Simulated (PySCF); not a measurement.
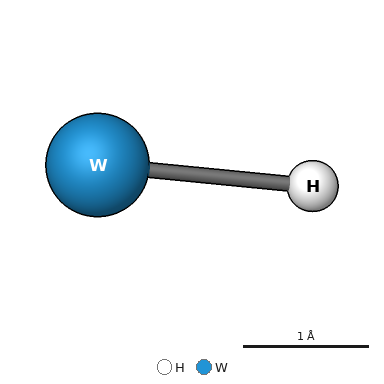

A diatomic species, drawn at its B97-3/def2-TZVPPD (UKS) bond length. The species has charge −1 and is a spin quintet. Singly occupied orbitals: π↑↑ δ↑↑. Program: PySCF 2.14.0; H def2-TZVPPD, W def2-TZVPPD with ECP60; scalar-relativistic core potentials.

Give the equilibrium distance, the harmonic wavenumber and the dissociation energy to ground-configuration atoms with B97-3/def2-TZVPPD (UKS); BLYP/def2-TZVPPD (UKS); CCSD(T)/def2-TZVPPD (ROHF); M06/def2-TZVPPD (UKS); PBE/def2-TZVPPD (UKS); r2SCAN0/def2-TZVPPD (UKS).

The species is WH⁻.

| level | r_e (Å) | ω_e (cm⁻¹) | D_e (eV) |
| --- | --- | --- | --- |
| B97-3/def2-TZVPPD (UKS) | 1.764 | 1661 | 2.63 |
| BLYP/def2-TZVPPD (UKS) | 1.765 | 1647 | 2.78 |
| CCSD(T)/def2-TZVPPD (ROHF) | 1.758 | 1704 | 2.69 |
| M06/def2-TZVPPD (UKS) | 1.753 | 1672 | 2.72 |
| PBE/def2-TZVPPD (UKS) | 1.756 | 1680 | 2.68 |
| r2SCAN0/def2-TZVPPD (UKS) | 1.765 | 1687 | 2.68 |

The run warned: large T1 diagnostic. The determinant isn't a pure spin state (⟨S²⟩ up to 6.45).
